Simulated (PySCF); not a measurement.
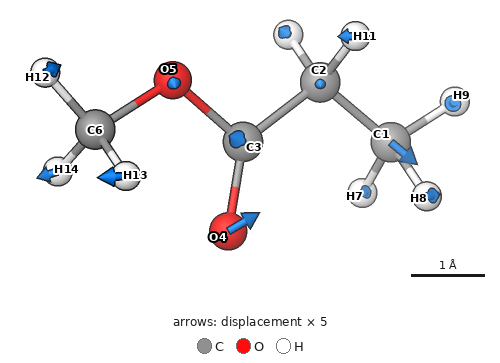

This is a relaxation of C$_{4}$H$_{8}$O$_{2}$. The starting structure is drawn; blue arrows show the displacements, magnified 5 times. The two geometries are superimposed by the best rigid fit.

The picture is a ball-and-stick view, seen at a tilt.

The start comes from MMFF94s. Its atoms were then displaced at random by about 0.03 Å.

Level of theory: PBE0-D3(BJ)/def2-SVP geometry optimisation, gas phase (PySCF 2.14.0, density-fitted response routines). 

What happened in the run?

Over 6 geometry steps the energy falls by 71.0 kJ/mol. An O atom moves most after the best rigid fit: 0.10 Å. Largest moves by element: O 0.10 Å, C 0.10 Å, H 0.08 Å. Near-neighbour distances that change, for instance: C–C 1.420 → 1.515 Å, C–H 1.175 → 1.099 Å, C–O 1.407 → 1.340 Å, C–O 1.256 → 1.203 Å. Among the angles between lasting bonds that change: C–C–O 134.3° → 125.7°, O–C–O 116.6° → 123.1°, H–C–H 101.3° → 107.1°. The run took 37 s on 1 thread of Arm Neoverse V1, on a shared host.
